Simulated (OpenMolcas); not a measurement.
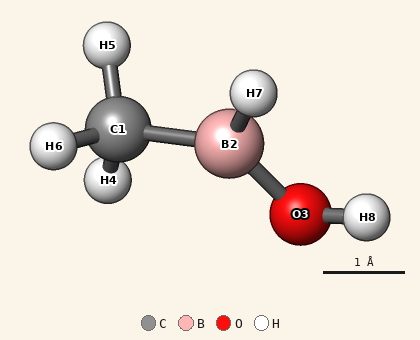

Figure 1. The structure (ball-and-stick view, seen at a tilt; atoms are numbered from 1 in the order of the input).

## Single-point calculation, with input and output: CH₅BO (part 1 of 2)

System: CH₅BO.
Method: CASPT2/cc-pVDZ (OpenMolcas 26.06).

The geometry comes from this level: PBE0-D4/def2-TZVP.

The input
```
>>> EXPORT MOLCAS_PRINT=2
&GATEWAY
Coord = input.xyz
Basis = cc-pVDZ
Group = NoSym
RICD
&SEWARD
&RASSCF
FileOrb = $CurrDir/step2.RasOrb
Spin = 1
Nactel = 8 0 0
Inactive = 8
Ras2 = 8
OrbListing = NoCore
OrbAppear = Compact
&CASPT2
Imaginary = 0.1
```

File input.xyz
```
8

C     -0.618600     0.710300    -0.324600
B      0.508800    -0.240100     0.180200
O      0.240700    -1.558300     0.355600
H     -1.568300     0.201200    -0.499400
H     -0.308500     1.205100    -1.251900
H     -0.780500     1.520100     0.395700
H      1.620500     0.163100     0.420800
H      0.998200    -2.058400     0.667700
```

Run on 1 thread of Intel Xeon @ 2.90GHz (Ice Lake), 64 GiB of memory available, shared host.

Launched with:
```bash
export MOLCAS_MEM=1860
pymolcas step11.inp > step11.log
```

Output
```
--- Start Module: gateway ---

                                              &GATEWAY

                       available to each process: 1.9 GB of memory, 1 thread

++    Symmetry information:
      ---------------------

                    Character Table for C1

                             E
                    a        1  x, y, xy, Rz, z, xz, Ry, yz, Rx, I
--

++    Basis set information:
      ----------------------

      Basis set label: C.CC-PVDZ.........

      Electronic valence basis set:
      ------------------
      Associated Effective Charge   6.000000 au
      Associated Actual Charge      6.000000 au
      Nuclear Model: Point charge

      Shell  nPrim  nBasis  Cartesian Spherical Contaminant
         s       9       3        X
         p       4       2        X
         d       1       1                 X

      Basis set label: B.CC-PVDZ.........

      Electronic valence basis set:
      ------------------
      Associated Effective Charge   5.000000 au
      Associated Actual Charge      5.000000 au
      Nuclear Model: Point charge

      Shell  nPrim  nBasis  Cartesian Spherical Contaminant
         s       9       3        X
         p       4       2        X
         d       1       1                 X

      Basis set label: O.CC-PVDZ.........

      Electronic valence basis set:
      ------------------
      Associated Effective Charge   8.000000 au
      Associated Actual Charge      8.000000 au
      Nuclear Model: Point charge

      Shell  nPrim  nBasis  Cartesian Spherical Contaminant
         s       9       3        X
         p       4       2        X
         d       1       1                 X

      Basis set label: H.CC-PVDZ.........

      Electronic valence basis set:
      ------------------
      Associated Effective Charge   1.000000 au
      Associated Actual Charge      1.000000 au
      Nuclear Model: Point charge

      Shell  nPrim  nBasis  Cartesian Spherical Contaminant
         s       4       2        X
         p       1       1        X
--

++    Molecular structure info:
      -------------------------

                    ************************************************
                    **** Cartesian Coordinates / bohr, angstrom ****
                    ************************************************

     Center  Label                x              y              z                     x              y              z
        1      C1              -1.168985       1.342272      -0.613405             -0.618600       0.710300      -0.324600
        2      B2               0.961493      -0.453723       0.340529              0.508800      -0.240100       0.180200
        3      O3               0.454857      -2.944760       0.671987              0.240700      -1.558300       0.355600
        4      H4              -2.963657       0.380213      -0.943729             -1.568300       0.201200      -0.499400
        5      H5              -0.582981       2.277309      -2.365748             -0.308500       1.205100      -1.251900
        6      H6              -1.474931       2.872573       0.747765             -0.780500       1.520100       0.395700
        7      H7               3.062301       0.308214       0.795197              1.620500       0.163100       0.420800
        8      H8               1.886325      -3.889812       1.261770              0.998200      -2.058400       0.667700

                    ***************************************
                    *    InterNuclear Distances / bohr    *
                    ***************************************

               1 C1            2 B2            3 O3            4 H4            5 H5            6 H6
    1 C1       0.000000
    2 B2       2.945254        0.000000
    3 O3       4.761065        2.563554        0.000000
    4 H4       2.062892        4.213261        5.035099        0.000000
    5 H5       2.070845        4.143413        6.129841        3.359871        0.000000
    6 H6       2.070798        4.143217        6.129534        3.359958        3.293004        0.000000
    7 H7       4.577905        2.280497        4.170826        6.272258        5.211236        5.211973
    8 H8       6.342390        3.675691        1.813854        6.827860        7.568999        7.569154

               7 H7            8 H8
    7 H7       0.000000
    8 H8       4.384523        0.000000

                    *******************************************
                    *    InterNuclear Distances / angstrom    *
                    *******************************************

               1 C1            2 B2            3 O3            4 H4            5 H5            6 H6
    1 C1       0.000000
    2 B2       1.558562        0.000000
    3 O3       2.519447        1.356574        0.000000
    4 H4       1.091635        2.229562        2.664460        0.000000
    5 H5       1.095844        2.192600        3.243772        1.777967        0.000000
    6 H6       1.095819        2.192496        3.243610        1.778013        1.742583        0.000000
    7 H7       2.422523        1.206787        2.207106        3.319136        2.757668        2.758057
    8 H8       3.356248        1.945092        0.959850        3.613148        4.005342        4.005424

               7 H7            8 H8
    7 H7       0.000000
    8 H8       2.320189        0.000000

                    **************************************
                    *    Valence Bond Angles / degree    *
                    **************************************
                          Atom centers                 Phi
                      2 B2       1 C1       4 H4       113.38
                      2 B2       1 C1       5 H5       110.16
                      2 B2       1 C1       6 H6       110.16
                      4 H4       1 C1       5 H5       108.74
                      4 H4       1 C1       6 H6       108.75
                      5 H5       1 C1       6 H6       105.33
                      1 C1       2 B2       3 O3       119.44
                      1 C1       2 B2       7 H7       121.82
                      3 O3       2 B2       7 H7       118.75
                      2 B2       3 O3       8 H8       113.10

           ***************************************************************
           *              Valence Dihedral Angles / degree               *
           ***************************************************************
                    Atom centers                       Phi1     Phi2     Theta
           4 H4       1 C1       2 B2       7 H7        113.38   121.82   179.95
           5 H5       1 C1       2 B2       7 H7        110.16   121.82    57.84
           6 H6       1 C1       2 B2       7 H7        110.16   121.82   -57.93
           3 O3       2 B2       1 C1       4 H4        119.44   113.38    -0.01
           3 O3       2 B2       1 C1       5 H5        119.44   110.16  -122.12
           3 O3       2 B2       1 C1       6 H6        119.44   110.16   122.11
           1 C1       2 B2       3 O3       8 H8        119.44   113.10   179.96
           7 H7       2 B2       3 O3       8 H8        118.75   113.10     0.00
--

            Nuclear Potential Energy             66.59260086 au

--- Stop Module: gateway /rc=_RC_ALL_IS_WELL_ ---

--- Start Module: seward ---

                                              &SEWARD

                       available to each process: 1.9 GB of memory, 1 thread

               SEWARD will generate:
                  Multipole Moment integrals up to order  2
                  Kinetic Energy integrals
                  Nuclear Attraction integrals (point charge)
                  One-Electron Hamiltonian integrals
                  Velocity integrals
                  Orbital angular momentum around (  0.0854  -0.7725   0.1505 )
                  Velocity quadrupole around (  0.0854  -0.7725   0.1505 )
                  RI decomposed two-electron repulsion integrals stored Cholesky style
                   - acCD auxiliary basis
                   - CD Threshold:   1.00E-04

                   Integrals are discarded if absolute value <: 1.00E-14
                   Integral cutoff threshold is set to       <: 1.00E-16

            Nuclear Potential Energy             66.59260086 au

      Basis set specifications :
      Symmetry species         a
      Basis functions           67

--- Stop Module: seward /rc=_RC_ALL_IS_WELL_ ---

--- Start Module: rasscf ---

                                              &RASSCF

                       available to each process: 1.9 GB of memory, 1 thread

      Header of the ONEINT file:
      --------------------------

      OrdInt status: non-squared

      Cartesian coordinates in angstrom:
      -----------------------------------------------------
      No.  Label        X            Y            Z
      -----------------------------------------------------
       1   C1        -0.61860000   0.71030000  -0.32460000
       2   B2         0.50880000  -0.24010000   0.18020000
       3   O3         0.24070000  -1.55830000   0.35560000
       4   H4        -1.56830000   0.20120000  -0.49940000
       5   H5        -0.30850000   1.20510000  -1.25190000
       6   H6        -0.78050000   1.52010000   0.39570000
       7   H7         1.62050000   0.16310000   0.42080000
       8   H8         0.99820000  -2.05840000   0.66770000
      -----------------------------------------------------
      Nuclear repulsion energy =   66.59260086

++    Wave function specifications:
      -----------------------------

      Number of closed shell electrons          16
      Number of electrons in active shells       8
      Max number of holes in RAS1 space          0
      Max nr of electrons in RAS3 space          0
      Number of inactive orbitals                8
      Number of active orbitals                  8
      Number of secondary orbitals              51
      Spin quantum number                      0.0
      State symmetry                             1
--

++    Orbital specifications:
      -----------------------

      Symmetry species                           1
                                                 a
      Frozen orbitals                            0
      Inactive orbitals                          8
      Active orbitals                            8
      RAS1 orbitals                              0
      RAS2 orbitals                              8
      RAS3 orbitals                              0
      Secondary orbitals                        51
      Deleted orbitals                           0
      Number of basis functions                 67
--

++    CI expansion specifications:
      ----------------------------

      Number of CSFs                          1764
      Number of spin combinations             2485
      Number of determinants                  4900
      Number of root(s) required                 1
      Root chosen for geometry opt.              1
      CI root used                               1

      highest root included in the CI            1
      max. size of the explicit Hamiltonian    200
--

++    Optimization specifications:
      ----------------------------

      RASSCF algorithm: LK RI/DF
      Maximum number of macro iterations       200
      Maximum number of SX iterations          100
      Threshold for RASSCF energy            1.000E-08
      Threshold for max MO rotation          1.000E-01
      Threshold for max BLB element          1.000E-04
      Level shift parameter                  5.000E-01
      Make Quasi-Newton update
--

      The MO-coefficients are taken from the file:
      step2.RasOrb
      Title: RASSCF average (pseudo-natural) orbitals

      Total molecular charge    0.00

      ************************************************************************************************************************
      *                                            Wave function control section                                             *
      ************************************************************************************************************************

                                         RASSCF iterations: Energy and convergence statistics
                                         ----------------------------------------------------

          iter iter root      energy       change     param      element    value   shift minimum  type update hh:mm:ss
 Nr of preliminary CI iterations:   4
        1   1    5    1  -140.47266209    0.00E+00  -5.59E-05   12  55 1 -9.47E-06   0.00   0.00    SX    NO    0:00:00
        2   1    4    1  -140.47266209   -1.77E-09  -2.63E-05   12  23 1 -3.02E-06   0.00   0.00    SX    NO    0:00:00
        3   1    4    1  -140.47266209   -1.44E-10  -1.50E-05   12  23 1 -1.25E-06   0.00   0.00    SX    NO    0:00:00
        4   4    4    1  -140.47266216   -7.20E-08* -3.83E-05   10  60 1  4.53E-06   0.00   0.00    SX    NO    0:00:00
        5   1    4    1  -140.47266216   -7.37E-10   2.13E-05    7  42 1  3.18E-06   0.00   1.49    QN   YES    0:00:00
      Convergence after  5 iterations
        6   1    4    1  -140.47266216   -8.11E-11   2.13E-05    4  51 1 -1.75E-06   0.00   1.49    QN   YES    0:00:00

      ************************************************************************************************************************
                                                      Wave function printout:
                       occupation of active orbitals, and spin coupling of open shells (u,d: Spin up or down)
      ************************************************************************************************************************

      Note: transformation to natural orbitals
      has been made, which may change the order of the CSFs.
```

Timing: the OpenMolcas run behind this (8 atoms in its input) needed 4.5 s of wall time on one thread of Intel Xeon Platinum 8375C (Ice Lake). The machine was shared with other jobs, which can slow a run.
